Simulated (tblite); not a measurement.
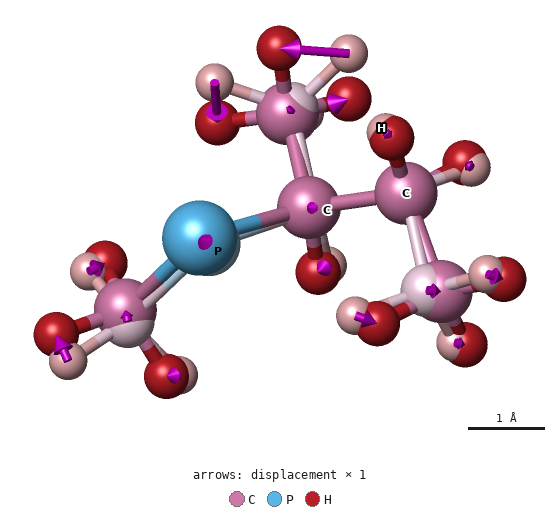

This is a relaxation of C5H12P (charge −1). The starting structure is drawn faded, the final one solid; purple arrows show the displacements, at their true length. The two geometries are superimposed by the best rigid fit.

The picture is a ball-and-stick view, seen at a tilt.

The calculation used tblite, GFN2-xTB geometry optimisation, gas phase. 

Which element moves most?

Hydrogen: up to 0.96 Å, against 0.26 Å for phosphorus.

What happened in the run?

An H atom moves most after the best rigid fit: 0.96 Å. Largest moves by element: H 0.96 Å, P 0.26 Å, C 0.20 Å. Among the contacts that change: C–P 1.813 → 1.895 Å, C–P 1.795 → 1.864 Å, C–H 1.119 → 1.094 Å, C–C 1.526 → 1.520 Å. Among the angles between lasting bonds that change: C–P–C 106.3° → 95.6°, P–C–H 114.5° → 107.0°, C–C–H 105.9° → 111.6°. Among other motions, groups turn about C–C by about 55°. After 97 geometry steps the energy has fallen by 15.9 kcal/mol.

Cost: the GFN2-xTB geometry optimisation behind this (18 atoms in its input) took 0.54 s (wall time) on one thread of Arm Neoverse V1, with a peak memory of 0.18 GiB. The host was shared with other jobs, which can slow a run.
